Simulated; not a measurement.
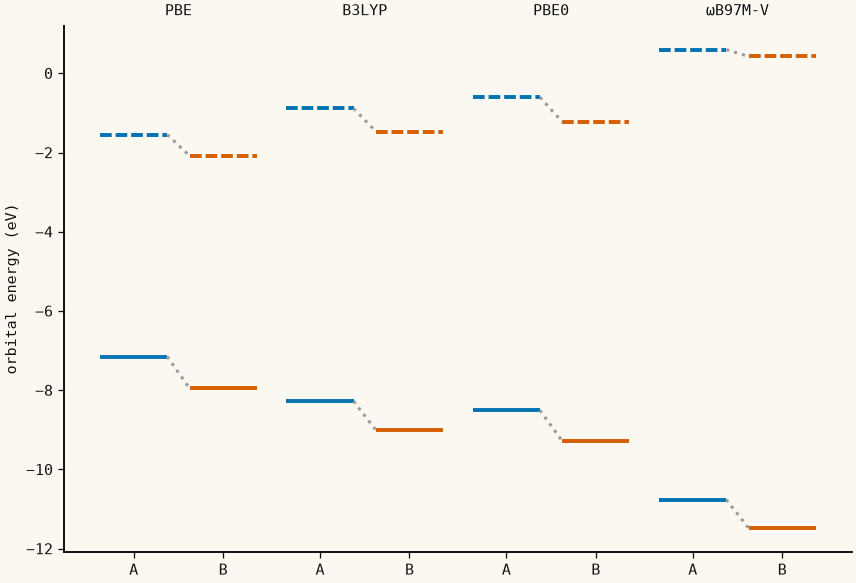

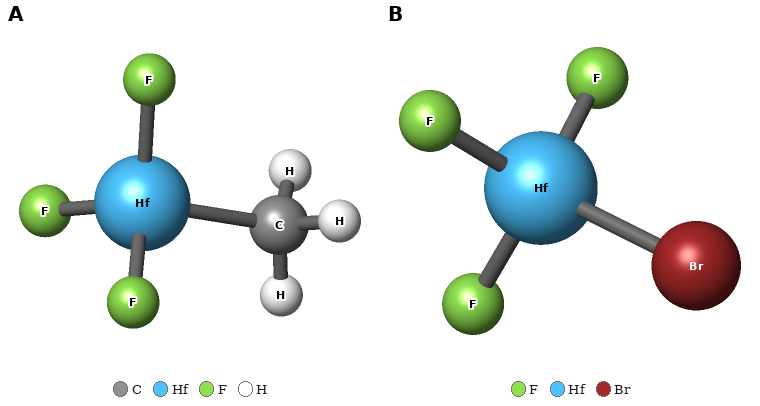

One change: A, CH₃F₃Hf (SMILES [CH3][Hf]([F])([F])[F]), becomes B, HfBrF₃ (SMILES [F][Hf]([F])([F])[Br]). CH₃ on Hf is replaced by Br. HOMO (solid) and LUMO (dashed) computed in def2-TZVPP at PBE0-D4/def2-TZVP geometries, both minima by their frequencies, gas phase. Empty levels above zero depend strongly on the basis.

### What does the change do to HOMO and LUMO?

PBE: the HOMO falls by 0.80 eV, the LUMO falls by 0.53 eV, and the separation goes from 5.60 to 5.88 eV. B3LYP: the HOMO falls by 0.73 eV, the LUMO falls by 0.58 eV, and the separation goes from 7.39 to 7.54 eV. PBE0: the HOMO falls by 0.78 eV, the LUMO falls by 0.62 eV, and the separation goes from 7.90 to 8.06 eV. ωB97M-V: the HOMO falls by 0.72 eV, the LUMO falls by 0.17 eV, and the separation goes from 11.36 to 11.91 eV.

### Do the functionals agree on the effect?

They agree on the direction for both levels; the HOMO shift lies between −0.80 and −0.72 eV and the LUMO shift between −0.62 and −0.17 eV, while the separations themselves differ by up to 6.0 eV between functionals.

Caveats: core potentials past krypton; spin-orbit coupling is left out, and with Hf it can shift these values.
